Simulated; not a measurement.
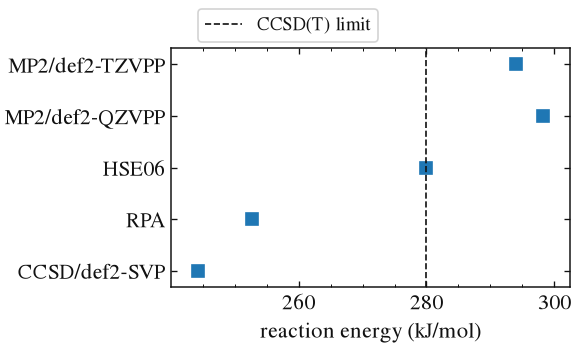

Electronic reaction energy of C₃H₁₀Si (C[SiH](C)C) → C₂H₆ (CC) + CH₄Si (C[SiH]) [singlet] (SMILES in brackets) at several levels (functionals in def2-TZVPP unless a basis is named), isolated molecules at PBE0-D4 triple-zeta geometries, minima by their frequencies, no zero-point or thermal terms. The line is frozen-core CCSD(T) at the basis limit (MP2 extrapolated from triple and quadruple zeta, plus CCSD(T) less MP2 in a smaller set). RPA holds a correlation term that converges slowly with the basis, so part of the distance to the limit is basis error. The distance of MP2/def2-TZVPP, MP2/def2-QZVPP and CCSD/def2-SVP to the limit includes basis error. The limit lies 7.1 kJ/mol from CCSD(T)/def2-TZVPP, so the line itself is uncertain by a part of that.

Q: Which level comes closest to the line (CCSD(T) limit), and which misses most?

A: Closest HSE06 (279.9 kJ/mol), against 280.0 kJ/mol; farthest CCSD/def2-SVP (244.3 kJ/mol).

Q: What range do the values span, the line included?

A: From 244.3 kJ/mol (CCSD/def2-SVP) to 298.2 kJ/mol (MP2/def2-QZVPP).
